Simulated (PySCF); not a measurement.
# BH3F− (SMILES [BH3-]F): B2PLYP/STO-6G

What is the vertical singlet–triplet gap of BH3F− at B2PLYP/STO-6G? Input form: a Python script.

The results are computed with PySCF 2.14.0.

11 further runs of the same task are left out: 3 that didn't finish, 8 set aside as unsound or not needed.

### 1 The system as given

BH3F− has 5 atoms, charge -1, and is taken as a singlet. SMILES: `[BH3-]F`. The shape is that of a GFN2-xTB optimisation.

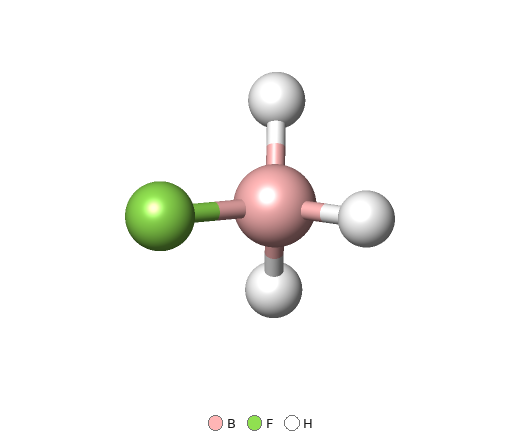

Viewed from a chosen angle; boron pink, fluorine green, hydrogen white.

### 2 The energy at B2PLYP/STO-6G

run.py reads:

```python
from pyscf import gto, dft, mp

mol = gto.Mole()
mol.atom = '''
B   -0.035750   0.029280  -0.033890
F    0.855550  -0.717910   0.826970
H   -1.067340   0.264210   0.588100
H   -0.274560  -0.651290  -1.027540
H    0.522090   1.075700  -0.353640
'''
mol.basis = 'sto-6g'
mol.charge = -1
mol.max_memory = 1860
mol.verbose = 3
mol.build()

calc0 = dft.RKS(mol, xc='0.53*HF + 0.47*B88, 0.73*LYP')
calc0.grids.level = 5
calc0.conv_tol = 1e-10
calc0.kernel()
if not calc0.converged:
    calc0 = calc0.newton().run(calc0.mo_coeff, calc0.mo_occ)

pt = mp.MP2(calc0, frozen=2).run()
energy = calc0.e_tot + 0.27 * pt.e_corr
print('PT2 part  %.8f' % (0.27 * pt.e_corr))
print(f'total energy: {energy:.8f} hartree')
```

Command:

```sh
OMP_NUM_THREADS=1 python run.py
```

Standard output:

```text
converged SCF energy = -125.64868791126
E(RMP2) = -125.72002689774  E_corr = -0.0713389864804739
E(SCS-RMP2) = -125.72930137053  E_corr = -0.0806134592701499
PT2 part  -0.01926153
total energy: -125.66794944 hartree
```

Wall time 2.4 s (1 thread of Arm Neoverse V1, shared host); peak memory 0.17 GiB.

### 3 The triplet, same level

geometry.xyz reads:

```xyz
5
BFH3
B     -0.035750     0.029280    -0.033890
F      0.855550    -0.717910     0.826970
H     -1.067340     0.264210     0.588100
H     -0.274560    -0.651290    -1.027540
H      0.522090     1.075700    -0.353640
```

run.py reads:

```python
from pyscf import gto, dft, mp

molecule = gto.Mole()
molecule.atom = 'geometry.xyz'
molecule.basis = 'sto-6g'
molecule.max_memory = 1860
molecule.charge = -1
molecule.spin = 2
molecule.verbose = 3
molecule.build()

calc0 = dft.UKS(molecule)
calc0.xc = '0.53*HF + 0.47*B88, 0.73*LYP'
calc0.grids.level = 5
calc0.conv_tol = 1e-10
calc0.kernel()
if not calc0.converged:
    calc0 = calc0.newton().run(calc0.mo_coeff, calc0.mo_occ)

pt = mp.MP2(calc0, frozen=2).run()
etot = calc0.e_tot + 0.27 * pt.e_corr
print('PT2 part  %.8f' % (0.27 * pt.e_corr))
print('E(%s) = %.9f' % ('B2PLYP', etot))
```

Command:

```sh
OMP_NUM_THREADS=1 python run.py
```

Standard output:

```text
WARN: HOMO 0.3130640095779 >= LUMO -0.308631709360459

WARN: HOMO 0.69123172870153 >= LUMO 0.411326981955265

WARN: HOMO 0.6146442850418 >= LUMO 0.311742204593606

WARN: HOMO 0.564782215765375 >= LUMO 0.331482153234075

WARN: HOMO 0.562100821381353 >= LUMO 0.33332347008777

WARN: HOMO 0.555191151173422 >= LUMO 0.332980597814127

WARN: HOMO 0.554868129652395 >= LUMO 0.333289695340711

WARN: HOMO 0.554532476517209 >= LUMO 0.33331741837122

WARN: HOMO 0.55461721010882 >= LUMO 0.333207575584339

WARN: HOMO 0.554556726230165 >= LUMO 0.333232239453966

WARN: HOMO 0.554598390650378 >= LUMO 0.333209242213231

WARN: HOMO 0.554581438631962 >= LUMO 0.333233408880444

WARN: HOMO 0.554582189902372 >= LUMO 0.333227461754025

WARN: HOMO 0.554582620137554 >= LUMO 0.333227429807623

WARN: HOMO 0.554582552499278 >= LUMO 0.333227423968017

WARN: HOMO 0.554582621346674 >= LUMO 0.333227453300071

WARN: HOMO 0.554582619213277 >= LUMO 0.333227443355504

WARN: HOMO 0.554582643980325 >= LUMO 0.333227536492184

WARN: HOMO 0.55458267549185 >= LUMO 0.333227639155474

WARN: HOMO 0.554582519015779 >= LUMO 0.333228751658675

WARN: HOMO 0.554582759291768 >= LUMO 0.333240735976611

WARN: HOMO 0.554582706636479 >= LUMO 0.333241122535427

WARN: HOMO 0.554582620124928 >= LUMO 0.333255664946469

WARN: HOMO 0.554582484188944 >= LUMO 0.333261581670546

WARN: HOMO 0.55458225450128 >= LUMO 0.333302866990328

WARN: HOMO 0.554582570027909 >= LUMO 0.333405565550658

WARN: HOMO 0.554583485208432 >= LUMO 0.33375491735595

WARN: HOMO 0.554583575356673 >= LUMO 0.333522434736138

WARN: HOMO 0.554583747389938 >= LUMO 0.333307427072135

WARN: HOMO 0.554584686885546 >= LUMO 0.333888028331042

WARN: HOMO 0.554583506452739 >= LUMO 0.333406063461869

WARN: HOMO 0.554583426282426 >= LUMO 0.33330968714384

WARN: HOMO 0.554583148307535 >= LUMO 0.33325454100223

WARN: HOMO 0.554583110640258 >= LUMO 0.333251913494672

WARN: HOMO 0.554583123349109 >= LUMO 0.33324861563086

WARN: HOMO 0.554582559687712 >= LUMO 0.333272593192339

WARN: HOMO 0.554582770416232 >= LUMO 0.333332689476743

WARN: HOMO 0.554582056436541 >= LUMO 0.333137925119001

WARN: HOMO 0.554583205255133 >= LUMO 0.33400211807663

WARN: HOMO 0.554583223232673 >= LUMO 0.333694485300763

WARN: HOMO 0.554583400390096 >= LUMO 0.333475436540269

WARN: HOMO 0.554583225868906 >= LUMO 0.333344473330304

WARN: HOMO 0.554583658189164 >= LUMO 0.333184875965483

WARN: HOMO 0.554583657778086 >= LUMO 0.333235545324208

WARN: HOMO 0.554583665307634 >= LUMO 0.333219435104077

WARN: HOMO 0.554584536116549 >= LUMO 0.333233034586707

converged SCF energy = -125.170233662068  <S^2> = 2.0022683  2S+1 = 3.0015118
E(UMP2) = -125.224977481648  E_corr = -0.0547438195802093
E(SCS-UMP2) = -125.229470479161  E_corr = -0.0592368170932205
PT2 part  -0.01478083
E(B2PLYP) = -125.185014493
```

Wall time 12 s (1 thread of Arm Neoverse V1, shared host); peak memory 0.18 GiB.

### 4 Results

At B2PLYP/STO-6G, 2 core orbitals frozen:

| quantity | value |
| --- | --- |
| singlet: total energy | -125.66795 Eh |
| singlet: HOMO energy (SCF part's orbitals) | 2.26 eV |
| singlet: LUMO energy (SCF part's orbitals) | 22.44 eV |
| singlet: HOMO–LUMO gap (to an unbound level, set by the basis) | 20.18 eV |
| triplet: total energy | -125.18501 Eh |
| triplet: HOMO energy (SCF part's orbitals) (highest over α and β) | 15.09 eV |
| triplet: ⟨S²⟩ | 2.002 |
| vertical energy of the triplet above the singlet | 13.141 eV |

At this shape the triplet lies 13.14 eV (303 kcal/mol) above the singlet. For an anion a state so high probably lies above electron detachment. In a minimal basis such a difference can be off by several eV, whatever the method. Mulliken charges (singlet) run from -0.33 on F2 to -0.00 on B1. The HOMO (singlet) lies at positive energy, 2.26 eV; only total energies tell whether the electron is bound. Mulliken charges (triplet) run from -0.35 on B1 to +0.07 on F2. The HOMO (triplet) lies at positive energy, 15.09 eV; only total energies tell whether the electron is bound.
